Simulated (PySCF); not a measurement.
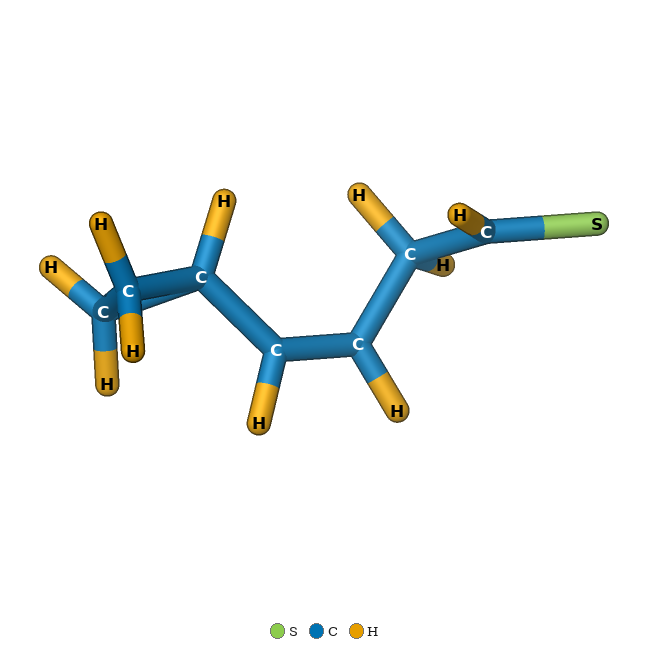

Geometry: a frame of a GFN2-xTB molecular-dynamics simulation, not a minimum. Properties computed with PBE0/pcSseg-1, gas phase (PySCF 2.14.0).

What is the dipole moment?

Answer. 3.07 D.

What is the LUMO energy (Kohn–Sham orbital)?

Answer. −2.08 eV.

What is the HOMO energy (Kohn–Sham orbital)?

Answer. −6.39 eV.

Cost: the PBE0/pcSseg-1 NMR shielding run behind this (18 atoms in its input) took 29 s (wall time) on one thread (processor not recorded).
